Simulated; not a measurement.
# O on Cr(110): change of the work function

Aim: the work function of Cr(110) at several coverages of O (hollow site), and the dipole that each adsorbate carries.

Method: plane-wave DFT, PBE-D3(BJ), built-in PAW.

## Step 1: Starting point

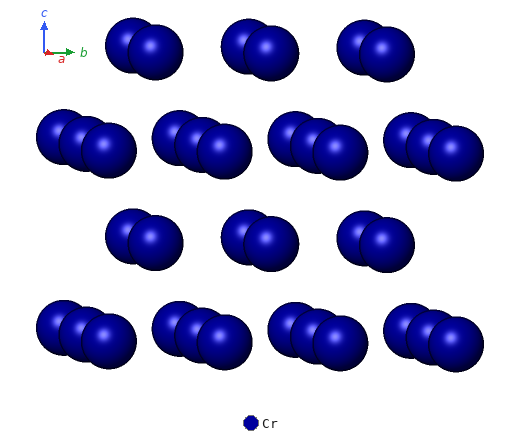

Start, viewed from the side, with the c axis up; chromium blue. 2×3×1 cells are drawn. Some periodic images of atoms are drawn too.

The cell holds 4 atoms: 4 Cr. Its edges and angles: a = 2.494 Å, b = 2.494 Å, c = 24.109 Å, α = 90.0°, β = 90.0°, γ = 70.5°. Vacuum lies along c.

## Step 2: The clean slab

The bare slab comes first, as the zero from which every change is counted. The two lowest layers are held at bulk places and the upper ones relax. The dipole correction removes the false field that a one-sided slab makes across the periodic vacuum, so each face gets a flat vacuum level of its own.

The input, input.yaml:

```yaml
crystal:
  lattice:
    - [2.0364675298, -1.44, 0.0]
    - [2.0364675298, 1.44, 0.0]
    - [0.0, 0.0, 24.1094025895]
  atoms:
    - { symbol: Cr, position: [0.0, 0.0, 0.3732983415] }
    - { symbol: Cr, position: [0.5, 0.5, 0.4577661138] }
    - { symbol: Cr, position: [0.0, 0.0, 0.5422338862] }
    - { symbol: Cr, position: [0.5, 0.5, 0.6267016585] }
kpoints:
  mp_grid: { grid: [13, 13, 1] }
hamiltonian:
  xc: pbe
  dispersion: d3bj
scf:
  occupations: { method: fermi_dirac, width: 0.1 }
  convergence: { dr2_threshold: 1.0e-08 }
efield:
  axis: 3
  dipole_correction: true
  ramp_position: 0.97
  ramp_width: 0.06
relax:
  f_tol: 0.02
  max_steps: 60
  constraints: [{ sites: [0, 1] }]
output:
  write_potential: true
  write_density: true
  volumetric_format: npy
```

Launch:

```
> dft run input.yaml --threads 4 --pin off --max-ram 6144MiB --backend cpu --events-out ev --progress --plain --runs-dir out
```

Numbers of over 12 decimals in the logs are rounded to 6 here.

What it wrote:

```text
Engine: dft, x86_64-unknown-linux-gnu
Pseudopotentials: kind: paw
Pseudopotential: Cr, paw, valence charge 14, recommended cutoff 420 eV (normal), Cr.paw
Functional definition: PBE
  parameter kappa = 0.804
  parameter beta = 0.066725
  exchange = pbe_x(kappa = kappa, mu = beta*pi^2/3)
  correlation = pbe_c(beta = beta)
Crystal: 4 atoms, lattice volume = 141.402 Å³
Basis set: ecut = 420 eV, 2751 PW (Γ), exchange–correlation on 36×36×324 points (8 copies of the dense FFT grid, shifted against one another)
Bands: 34, of which v1, the nominal top of the filled ones, is band 28 counted from 1 (27 counted from 0)
Symmetry: 4 space group operations
k-points: 49 of 169
Non-local potential: Cr, projectors of the file, l = 0: 3, l = 1: 2, l = 2: 3, l = 3: 1
PAW form: soft (Blöchl's): semilocal exchange-correlation on the pseudo side does not see the compensation charge
PAW one-centre angular grid: Cr, 590 points (default); XC on 64 Gauss nodes
Initial density: superposition of atomic densities (neutral atoms: chi_scale 0, normalization atom), corrected by the library's trained network
Initial wavefunctions: pseudopotential atomic-orbital guess
Functional: x = pbe(κ = 0.804, μ = 0.219515), c = pbe(β = 0.066725)
SCF iter   1: F=—  HF=-13509.896345 eV  |F-HF|=—  |Δ(HF+E_count)|=         —  Δρ=2.68e-3  dr2=6.33e-2  ethr=1.77e-3  p=0.000 e·Å  D=4.25e-13 V/Å  ΔV_dip=-0.00 eV  dr2_dipole=5.96e-9  V_vac-E_F(+/−)=4.45/4.45 eV  ⟨swp⟩=7.8  Hψ=16659  notcnv=0
efield: sawtooth ramp at fractional position 0.9700 (set: `efield.ramp_position`, or a place that a band, a saddle search or an elastic batch's reference lends), width 0.0600; the density the first Hamiltonian is built on has a dipole p = 0.000 e·Å; the dipole correction subtracts the counter field D = 4.25e-13 V/Å, which shifts the + side's vacuum level by -0.00 eV against the − side's; the planar-averaged density in the ramp window peaks in size at 2.1e-5 e/Å³
automatic band count: the SCF goes on with 40 bands, as 34 were too few: the levels above may hold too much charge
preconditioner: auto → LDOS  [metal: Δε(μ)=0.010 eV  Ē_g=4.004 eV  σ=0.100 eV  W_gap=0.03  n_scr=16 (ndim 8)  ℏωp=15.3 eV  f_vac=0.593  D(μ)=4.70/eV (n_scr^D=18)  β→1.0]
SCF iter   2: F=—  HF=-13509.900577 eV  |F-HF|=—  |Δ(HF+E_count)|=   4.23e-3  Δρ=3.70e-3  dr2=1.79e-2  ethr=1.13e-4  p=-0.000 e·Å  D=-2.60e-5 V/Å  ΔV_dip=0.00 eV  dr2_dipole=1.58e-7  V_vac-E_F(+/−)=4.82/4.82 eV  ⟨swp⟩=2.3  Hψ=3973  notcnv=0
SCF iter   3: F=—  HF=-13509.896718 eV  |F-HF|=—  |Δ(HF+E_count)|=   3.86e-3  Δρ=1.58e-3  dr2=4.54e-3  ethr=3.19e-5  p=0.000 e·Å  D=7.09e-7 V/Å  ΔV_dip=-0.00 eV  dr2_dipole=3.44e-9  V_vac-E_F(+/−)=4.80/4.80 eV  ⟨swp⟩=3.1  Hψ=4195  notcnv=0
SCF iter   4: F=—  HF=-13509.896371 eV  |F-HF|=—  |Δ(HF+E_count)|=   3.47e-4  Δρ=3.38e-4  dr2=4.56e-4  ethr=8.10e-6  p=0.000 e·Å  D=4.75e-6 V/Å  ΔV_dip=-0.00 eV  dr2_dipole=1.49e-8  V_vac-E_F(+/−)=4.84/4.84 eV  ⟨swp⟩=1.7  Hψ=2113  notcnv=0
SCF iter   5: F=—  HF=-13509.896385 eV  |F-HF|=—  |Δ(HF+E_count)|=   1.48e-5  Δρ=8.97e-5  dr2=3.52e-5  ethr=8.15e-7  p=0.000 e·Å  D=2.85e-6 V/Å  ΔV_dip=-0.00 eV  dr2_dipole=7.06e-8  V_vac-E_F(+/−)=4.89/4.89 eV  ⟨swp⟩=2.1  Hψ=2730  notcnv=0
SCF iter   6: F=—  HF=-13509.896326 eV  |F-HF|=—  |Δ(HF+E_count)|=   5.97e-5  Δρ=8.55e-5  dr2=2.34e-5  ethr=6.29e-8  p=0.000 e·Å  D=3.49e-6 V/Å  ΔV_dip=-0.00 eV  dr2_dipole=2.36e-8  V_vac-E_F(+/−)=4.90/4.90 eV  ⟨swp⟩=3.2  Hψ=3222  notcnv=0
SCF iter   7: F=—  HF=-13509.896326 eV  |F-HF|=—  |Δ(HF+E_count)|=   1.61e-7  Δρ=2.01e-5  dr2=9.12e-7  ethr=4.18e-8  p=0.000 e·Å  D=7.15e-7 V/Å  ΔV_dip=-0.00 eV  dr2_dipole=2.05e-9  V_vac-E_F(+/−)=4.90/4.90 eV  ⟨swp⟩=2.0  Hψ=2579  notcnv=0
SCF iter   8: F=—  HF=-13509.896314 eV  |F-HF|=—  |Δ(HF+E_count)|=   1.17e-5  Δρ=1.43e-5  dr2=4.53e-7  ethr=1.63e-9  p=0.000 e·Å  D=8.62e-7 V/Å  ΔV_dip=-0.00 eV  dr2_dipole=3.33e-9  V_vac-E_F(+/−)=4.90/4.90 eV  ⟨swp⟩=3.2  Hψ=3494  notcnv=0
SCF iter   9: F=—  HF=-13509.896314 eV  |F-HF|=—  |Δ(HF+E_count)|=   9.91e-8  Δρ=5.40e-6  dr2=9.88e-8  ethr=8.09e-10  p=0.000 e·Å  D=2.95e-7 V/Å  ΔV_dip=-0.00 eV  dr2_dipole=9.59e-11  V_vac-E_F(+/−)=4.90/4.90 eV  ⟨swp⟩=2.3  Hψ=2539  notcnv=0
SCF iter  10: F=-13509.896314 eV  HF=-13509.896314 eV  |F-HF|=2.27e-9  |Δ(HF+E_count)|=   4.24e-8  Δρ=1.42e-6  dr2=5.29e-9  ethr=1.79e-11  p=0.000 e·Å  D=1.41e-7 V/Å  ΔV_dip=-0.00 eV  dr2_dipole=1.19e-12  V_vac-E_F(+/−)=4.90/4.90 eV  ⟨swp⟩=8.4  Hψ=12597  notcnv=0
SCF 1 converged in 10 iterations: F = -13509.896314 eV  dr2 = 5.29e-9
  greatest PAW one-centre occupation: 1.000 electrons in one spin orbital (limit 2), on the Cr atom at site 2 (counted from 0), in its partial waves of l = 0
relax step   1: F+E_penalty+E_count = -13509.89631443 eV  Δ(F+E_penalty+E_count) = +0.000e0 eV  max|allowed force component| = 8.406e-1 eV/Å  Δτ_max = 0.0000 Å  (10 SCF iters, accepted)
Bands: 40, of which v1, the nominal top of the filled ones, is band 28 counted from 1 (27 counted from 0)
Initial density: handed on by an earlier stage of this run
Initial wavefunctions: those handed on with the density
SCF iter   1: F=—  HF=-13510.030612 eV  |F-HF|=—  |Δ(HF+E_count)|=         —  Δρ=2.09e-2  dr2=2.10e0  ethr=3.10e-3  p=-0.000 e·Å  D=-7.85e-7 V/Å  ΔV_dip=0.00 eV  dr2_dipole=2.76e-1  V_vac-E_F(+/−)=4.90/4.90 eV  ⟨swp⟩=4.5  Hψ=5495  notcnv=0
efield: sawtooth ramp at fractional position 0.9700 (set: `efield.ramp_position`, or a place that a band, a saddle search or an elastic batch's reference lends), width 0.0600; the density the first Hamiltonian is built on has a dipole p = -0.000 e·Å; the dipole correction subtracts the counter field D = -7.85e-7 V/Å, which shifts the + side's vacuum level by +0.00 eV against the − side's; the planar-averaged density in the ramp window peaks in size at 5.8e-6 e/Å³
preconditioner: auto → LDOS  [metal: Δε(μ)=0.038 eV  Ē_g=4.108 eV  σ=0.100 eV  W_gap=0.09  n_scr=16 (ndim 8)  ℏωp=15.3 eV  f_vac=0.596  D(μ)=5.02/eV (n_scr^D=18)  β→1.0]
SCF iter   2: F=—  HF=-13509.990308 eV  |F-HF|=—  |Δ(HF+E_count)|=   4.03e-2  Δρ=1.18e-2  dr2=2.26e-1  ethr=3.10e-3  p=0.001 e·Å  D=1.70e-3 V/Å  ΔV_dip=-0.04 eV  dr2_dipole=4.58e-4  V_vac-E_F(+/−)=4.91/4.95 eV  ⟨swp⟩=2.0  Hψ=2754  notcnv=0
SCF iter   3: F=—  HF=-13509.972767 eV  |F-HF|=—  |Δ(HF+E_count)|=   1.75e-2  Δρ=7.93e-3  dr2=9.00e-2  ethr=4.04e-4  p=0.005 e·Å  D=5.93e-3 V/Å  ΔV_dip=-0.14 eV  dr2_dipole=1.05e-3  V_vac-E_F(+/−)=4.77/4.92 eV  ⟨swp⟩=2.6  Hψ=3720  notcnv=0
[...]
SCF iter   8: F=—  HF=-13509.963233 eV  |F-HF|=—  |Δ(HF+E_count)|=   6.76e-5  Δρ=2.48e-5  dr2=1.51e-6  ethr=6.11e-9  p=0.003 e·Å  D=3.90e-3 V/Å  ΔV_dip=-0.09 eV  dr2_dipole=1.18e-7  V_vac-E_F(+/−)=4.82/4.92 eV  ⟨swp⟩=3.2  Hψ=3788  notcnv=0
SCF iter   9: F=—  HF=-13509.963233 eV  |F-HF|=—  |Δ(HF+E_count)|=   1.99e-7  Δρ=9.68e-6  dr2=3.13e-7  ethr=2.69e-9  p=0.003 e·Å  D=3.90e-3 V/Å  ΔV_dip=-0.09 eV  dr2_dipole=4.85e-8  V_vac-E_F(+/−)=4.82/4.92 eV  ⟨swp⟩=2.7  Hψ=2620  notcnv=0
SCF iter  10: F=—  HF=-13509.963234 eV  |F-HF|=—  |Δ(HF+E_count)|=   1.71e-7  Δρ=4.63e-6  dr2=4.18e-8  ethr=5.58e-10  p=0.003 e·Å  D=3.89e-3 V/Å  ΔV_dip=-0.09 eV  dr2_dipole=4.96e-10  V_vac-E_F(+/−)=4.82/4.92 eV  ⟨swp⟩=2.8  Hψ=2883  notcnv=0
SCF iter  11: F=-13509.963234 eV  HF=-13509.963234 eV  |F-HF|=5.46e-10  |Δ(HF+E_count)|=   7.06e-9  Δρ=1.72e-6  dr2=5.25e-9  ethr=1.79e-11  p=0.003 e·Å  D=3.89e-3 V/Å  ΔV_dip=-0.09 eV  dr2_dipole=7.66e-12  V_vac-E_F(+/−)=4.82/4.92 eV  ⟨swp⟩=9.9  Hψ=12191  notcnv=0
SCF 2 converged in 11 iterations: F = -13509.963234 eV  dr2 = 5.25e-9
relax step   2: F+E_penalty+E_count = -13509.96323364 eV  Δ(F+E_penalty+E_count) = -6.692e-2 eV  max|allowed force component| = 3.653e-1 eV/Å  Δτ_max = 0.1342 Å  (11 SCF iters, accepted)
iter 1 solved again at ethr=7.00e-4 eV; its pass at ethr=3.10e-3 eV (dr2=3.92e-1 eV) is discarded
SCF iter   1: F=—  HF=-13509.990580 eV  |F-HF|=—  |Δ(HF+E_count)|=         —  Δρ=9.89e-3  dr2=3.67e-1  ethr=7.00e-4  p=0.003 e·Å  D=3.89e-3 V/Å  ΔV_dip=-0.09 eV  dr2_dipole=1.45e-2  V_vac-E_F(+/−)=4.83/4.93 eV  ⟨swp⟩=1.5  Hψ=6775  notcnv=0
efield: sawtooth ramp at fractional position 0.9700 (set: `efield.ramp_position`, or a place that a band, a saddle search or an elastic batch's reference lends), width 0.0600; the density the first Hamiltonian is built on has a dipole p = 0.003 e·Å; the dipole correction subtracts the counter field D = 3.89e-3 V/Å, which shifts the + side's vacuum level by -0.09 eV against the − side's; the planar-averaged density in the ramp window peaks in size at 8.6e-6 e/Å³
preconditioner: auto → LDOS  [metal: Δε(μ)=0.043 eV  Ē_g=4.146 eV  σ=0.100 eV  W_gap=0.11  n_scr=16 (ndim 8)  ℏωp=15.3 eV  f_vac=0.601  D(μ)=4.76/eV (n_scr^D=18)  β→1.0]
SCF iter   2: F=—  HF=-13509.981721 eV  |F-HF|=—  |Δ(HF+E_count)|=   8.86e-3  Δρ=6.53e-3  dr2=8.40e-2  ethr=6.56e-4  p=0.004 e·Å  D=5.33e-3 V/Å  ΔV_dip=-0.13 eV  dr2_dipole=2.72e-4  V_vac-E_F(+/−)=4.80/4.93 eV  ⟨swp⟩=2.0  Hψ=2546  notcnv=0
SCF iter   3: F=—  HF=-13509.976434 eV  |F-HF|=—  |Δ(HF+E_count)|=   5.29e-3  Δρ=3.40e-3  dr2=1.69e-2  ethr=1.50e-4  p=0.006 e·Å  D=7.04e-3 V/Å  ΔV_dip=-0.17 eV  dr2_dipole=1.26e-4  V_vac-E_F(+/−)=4.76/4.93 eV  ⟨swp⟩=2.1  Hψ=3185  notcnv=0
SCF iter   4: F=—  HF=-13509.974864 eV  |F-HF|=—  |Δ(HF+E_count)|=   1.57e-3  Δρ=4.54e-4  dr2=7.86e-4  ethr=3.02e-5  p=0.005 e·Å  D=6.36e-3 V/Å  ΔV_dip=-0.15 eV  dr2_dipole=1.21e-4  V_vac-E_F(+/−)=4.77/4.93 eV  ⟨swp⟩=2.0  Hψ=2576  notcnv=0
SCF iter   5: F=—  HF=-13509.974787 eV  |F-HF|=—  |Δ(HF+E_count)|=   7.76e-5  Δρ=1.59e-4  dr2=1.70e-4  ethr=1.40e-6  p=0.005 e·Å  D=6.36e-3 V/Å  ΔV_dip=-0.15 eV  dr2_dipole=4.16e-5  V_vac-E_F(+/−)=4.77/4.93 eV  ⟨swp⟩=2.1  Hψ=2703  notcnv=0
SCF iter   6: F=—  HF=-13509.974803 eV  |F-HF|=—  |Δ(HF+E_count)|=   1.63e-5  Δρ=2.24e-4  dr2=7.93e-5  ethr=3.03e-7  p=0.005 e·Å  D=6.41e-3 V/Å  ΔV_dip=-0.15 eV  dr2_dipole=4.01e-6  V_vac-E_F(+/−)=4.77/4.93 eV  ⟨swp⟩=2.1  Hψ=2665  notcnv=0
SCF iter   7: F=—  HF=-13509.974757 eV  |F-HF|=—  |Δ(HF+E_count)|=   4.61e-5  Δρ=8.96e-5  dr2=1.27e-5  ethr=1.42e-7  p=0.005 e·Å  D=6.41e-3 V/Å  ΔV_dip=-0.15 eV  dr2_dipole=3.41e-7  V_vac-E_F(+/−)=4.77/4.92 eV  ⟨swp⟩=2.2  Hψ=2582  notcnv=0
SCF iter   8: F=—  HF=-13509.974757 eV  |F-HF|=—  |Δ(HF+E_count)|=   5.09e-7  Δρ=1.66e-5  dr2=7.44e-7  ethr=2.26e-8  p=0.005 e·Å  D=6.45e-3 V/Å  ΔV_dip=-0.16 eV  dr2_dipole=6.76e-8  V_vac-E_F(+/−)=4.77/4.92 eV  ⟨swp⟩=2.1  Hψ=2939  notcnv=0
SCF iter   9: F=—  HF=-13509.974739 eV  |F-HF|=—  |Δ(HF+E_count)|=   1.79e-5  Δρ=1.63e-5  dr2=4.90e-7  ethr=1.33e-9  p=0.005 e·Å  D=6.46e-3 V/Å  ΔV_dip=-0.16 eV  dr2_dipole=4.36e-8  V_vac-E_F(+/−)=4.77/4.92 eV  ⟨swp⟩=3.2  Hψ=3999  notcnv=0
SCF iter  10: F=—  HF=-13509.974739 eV  |F-HF|=—  |Δ(HF+E_count)|=   1.80e-8  Δρ=4.42e-6  dr2=2.36e-8  ethr=8.75e-10  p=0.005 e·Å  D=6.45e-3 V/Å  ΔV_dip=-0.16 eV  dr2_dipole=1.02e-9  V_vac-E_F(+/−)=4.77/4.92 eV  ⟨swp⟩=1.7  Hψ=2277  notcnv=0
SCF iter  11: F=-13509.974739 eV  HF=-13509.974739 eV  |F-HF|=2.27e-9  |Δ(HF+E_count)|=   1.80e-8  Δρ=1.69e-6  dr2=5.48e-9  ethr=1.79e-11  p=0.005 e·Å  D=6.46e-3 V/Å  ΔV_dip=-0.16 eV  dr2_dipole=2.18e-10  V_vac-E_F(+/−)=4.77/4.92 eV  ⟨swp⟩=9.9  Hψ=12051  notcnv=0
SCF 3 converged in 11 iterations: F = -13509.974739 eV  dr2 = 5.48e-9
relax step   3: F+E_penalty+E_count = -13509.97473863 eV  Δ(F+E_penalty+E_count) = -1.150e-2 eV  max|allowed force component| = 1.247e-2 eV/Å  Δτ_max = 0.0701 Å  (11 SCF iters, accepted)
NSCF: frozen V_eff on 49 k-points
the band table was solved once a step of the walk had ended and its energy, with any forces and stress, was formed, with the checks that follow a solve (8443 applications of the Hamiltonian). They found nothing against the state; the energy, forces and stress were not computed again (output.eigenvalues in the input reference)
SCF converged after 11 iterations
Free energy (F): -13509.974739 eV
Harris-Foulkes:  -13509.974739 eV  (|F-HF|=2.27e-9)
Internal energy: -13509.820342 eV  (E = F + TS)
E sigma→0 (E₀):  -13509.897541 eV
Entropy (-TS):   -0.154396 eV (-38.599 meV/atom)
Fermi energy:    3.226016 eV
Dipole field:    D = 0.006479 V/Å  (p = 0.005063 e·Å, saw-weighted, corrected)
Work function:   Φ+ = 4.7688 eV   Φ− = 4.9250 eV
Levels:          The Fermi level and band energies are counted from a zero that moves with the ramp; work functions are not
--- Per-component energies (eV) ---
  E_band       = -1478.263302
  E_kinetic    = 1369.597425
  E_local      = -94611.466710  (includes V_loc(G=0)·N_el)
  E_nonlocal   = 316.663945
  E_hartree    = 46558.530456
  E_xc         = -557.052778
  E_vxc        = -710.418585  (∫ρ·V_xc dr)
  E_paw        = -4780.831401  (= ΣΔE_a)
  E_vpaw       = -959.732209  (= ΣTr[D̂ρ^β])
  E_aug_tail   = 0.001474  (compensation charges beyond the density's cutoff)
  E_efield     = 0.000016  (sawtooth field / dipole correction)
  E_vefield    = 0.023600  (∫n·V_field dr)
  E_ewald      = 38196.146276
  E_disp       = -1.409047  (pairwise vdW)
  E_smearing   = -0.154396  (= −TS)
  E_closure    = -0.000000  (closes the sum)
  Σ components = -13509.974739   (vs F -13509.974739, Δ=0.00e0)
--- Forces (eV/Å), atoms counted from 1 ---
  atom   1  Cr     0.00000000     0.00000000     0.76640083
  atom   2  Cr    -0.00000000     0.00000000    -0.78555318
  atom   3  Cr     0.00000000     0.00000000     0.01246672
  atom   4  Cr     0.00000000     0.00000000     0.00667807
  max |Σ_I F_I| component: 7.56e-6 eV/Å
--- Band table (eV; the first three rows and the last of 49) ---
  k-point 0: bands = [... 24 lower, 2.2464, 2.3410, 2.3948, 2.4035, 3.1428, 3.4719, 4.0501, 4.0677, ... 8 higher]
  k-point 1: bands = [... 24 lower, 2.0881, 2.2986, 2.4620, 2.6312, 2.9261, 3.5448, 3.7104, 3.9705, ... 8 higher]
  k-point 2: bands = [... 24 lower, 2.0020, 2.1450, 2.4201, 2.7245, 2.9846, 3.0833, 3.8737, 3.9273, ... 8 higher]
  k-point 48: bands = [... 24 lower, 2.0845, 3.4049, 3.5802, 4.0531, 4.1623, 4.3376, 4.7257, 5.1919, ... 8 higher]
--- Relaxed structure (3 steps of the walk, 3 accepted, 0 SCFs on fresh bases) ---
  F+E_penalty+E_count = -13509.97473863 eV   max|allowed force component| = 1.247e-2 eV/Å
  atoms:
    - { symbol: Cr, position: [0.0, 0.0, 0.3732983415] }
    - { symbol: Cr, position: [0.500000, 0.500000, 0.4577661138] }
    - { symbol: Cr, position: [-2.2687098305850912e-18, -2.2687098305850912e-18, 0.539932] }
    - { symbol: Cr, position: [0.500000, 0.500000, 0.618227] }
```

Wall time 11 s (4 threads of Intel Xeon 6975P-C (Granite Rapids), shared host); peak memory 0.61 GiB; 41 s of CPU time.

This run has no spin polarisation, although Cr can carry a moment.

Step by step:

```
step  energy less that of the first step (eV)  largest force component (eV/Å)
   1                                   0.0000                          0.8406
   2                                  -0.0669                          0.3653
   3                                  -0.0784                          0.0125
```

Forces are held to the 4 operations that the run works with; a distortion that breaks them can't arise in this run.

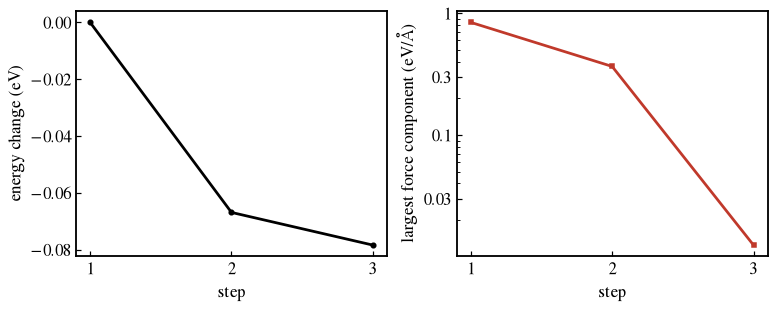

Energy and largest force along the relaxation.

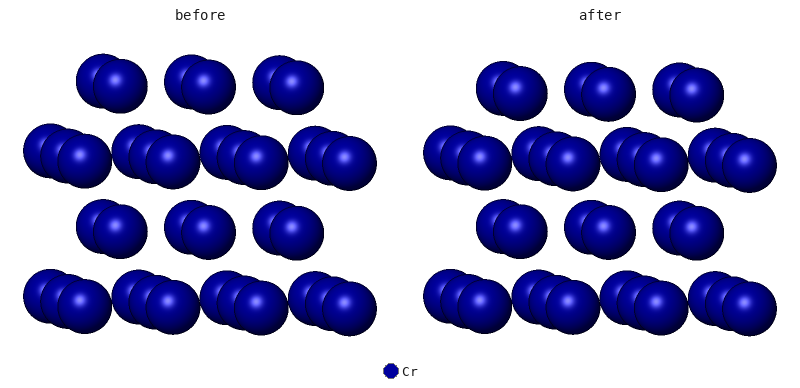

Before and after, at one scale.

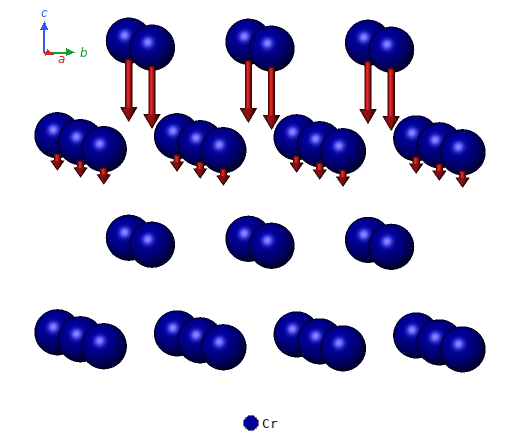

Displacements in the relaxation, exaggerated; the longest in the cell stands for 0.20 Å. 2×3×1 cells are drawn. Some periodic images of atoms are drawn too.

The atoms that moved most (Å):

```
atom     dx     dy      dz  length
 Cr4  0.000  0.000  -0.204   0.204
 Cr3  0.000  0.000  -0.055   0.055
```

Final coordinates:

```xyz
4
Lattice="2.0365 -1.4400 0.0000 2.0365 1.4400 0.0000 0.0000 0.0000 24.1094" Properties=species:S:1:pos:R:3
Cr    0.0000    0.0000    9.0000
Cr    2.0365    0.0000   11.0365
Cr    0.0000    0.0000   13.0174
Cr    2.0365    0.0000   14.9051
```

This step gave:

| Quantity | Value |
| --- | --- |
| energy at zero smearing | -13509.8975 eV |
| work function, upper face | 4.769 eV |
| work function, lower face | 4.925 eV |
| dipole along the normal | 0.005063 e·Å |
| step between the vacuum levels | -0.1562 eV |

Running mean over 2.036 Å of the planar mean; the ramp of the sawtooth is left out. The electron's electrostatic potential energy less the Fermi level by z:

```
z (Å)  electron's electrostatic potential energy less the Fermi level (eV)
    4                                                                 4.92
    6                                                                 4.82
    8                                                                -3.33
   10                                                                -9.81
   12                                                                -10.5
   14                                                                -11.2
   16                                                                -2.44
   18                                                                 4.69
   20                                                                 4.77
```

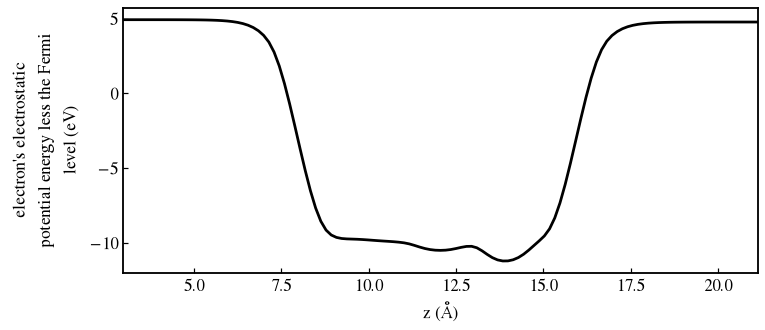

Electron's electrostatic potential energy less the Fermi level, plotted against z.

The relaxation took 3 steps and lowered the energy by 0.078 eV; the largest force on the free atoms ends at 0.012 eV/Å.

The work function of the upper face is 4.77 eV.

(Part 1 of 5 ends here.)

[Logs are printed without paths, hosts, clocks, repeated set-up lines and the standing remarks that a program may print on its own settings, such as how far it seeks lower states.]

[Hosts, paths, dates, database ids (printed as entryN), source tags and the programs' standing remarks are cut or masked in the printed files.]

[Maps of the electrostatic potential energy from the program leave out the sawtooth potential of an applied field or a dipole correction, so their vacuum need not be flat; planar profiles and work functions include it.]
